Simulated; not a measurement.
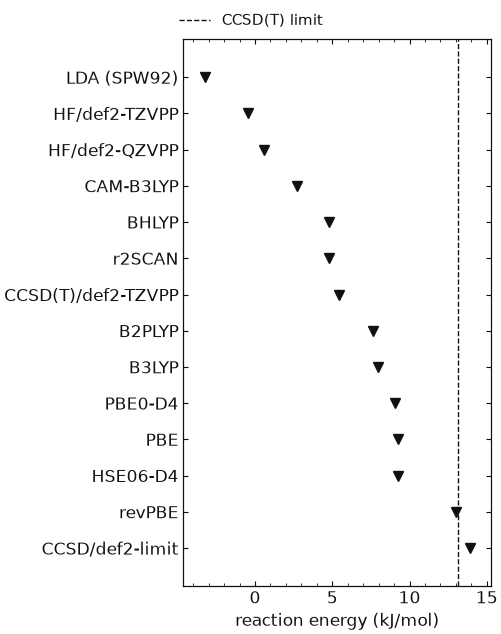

Electronic reaction energy of CH₅ClOSi (OC([SiH3])Cl) + CH₄O (CO) → C₂H₅ClO₂ (COC(O)Cl) + SiH₄ ([SiH4]) (SMILES in brackets) at several levels (functionals in def2-TZVPP unless a basis is named), isolated molecules at PBE0-D4 triple-zeta geometries, minima by their frequencies, no zero-point or thermal terms. The line is frozen-core CCSD(T) at the basis limit (MP2 extrapolated from triple and quadruple zeta, plus CCSD(T) less MP2 in a smaller set). B2PLYP holds a correlation term that converges slowly with the basis, so part of the distance to the limit is basis error. No dispersion term is added to CAM-B3LYP, BHLYP, r2SCAN, B2PLYP, B3LYP, PBE and revPBE. The distance of CCSD(T)/def2-TZVPP to the limit includes basis error. The limit lies 7.7 kJ/mol from CCSD(T)/def2-TZVPP, so the line itself is uncertain by a part of that.

What range do the values span, the line included?

Answer. From −3.3 kJ/mol (LDA (SPW92)) to 13.9 kJ/mol (CCSD/def2-limit).

Give the values.

Answer.
| level | kJ/mol | less CCSD(T) limit |
| --- | --- | --- |
| LDA (SPW92) | −3.3 | −16.4 |
| HF/def2-TZVPP | −0.5 | −13.6 |
| HF/def2-QZVPP | 0.6 | −12.6 |
| CAM-B3LYP | 2.7 | −10.4 |
| BHLYP | 4.8 | −8.4 |
| r2SCAN | 4.8 | −8.4 |
| CCSD(T)/def2-TZVPP | 5.4 | −7.7 |
| B2PLYP | 7.6 | −5.5 |
| B3LYP | 8.0 | −5.2 |
| PBE0-D4 | 9.1 | −4.1 |
| PBE | 9.2 | −3.9 |
| HSE06-D4 | 9.3 | −3.9 |
| revPBE | 13.0 | −0.1 |
| CCSD/def2-limit | 13.9 | 0.8 |
| CCSD(T) limit | 13.1 | 0.0 |

Note: one conformer of each flexible molecule.
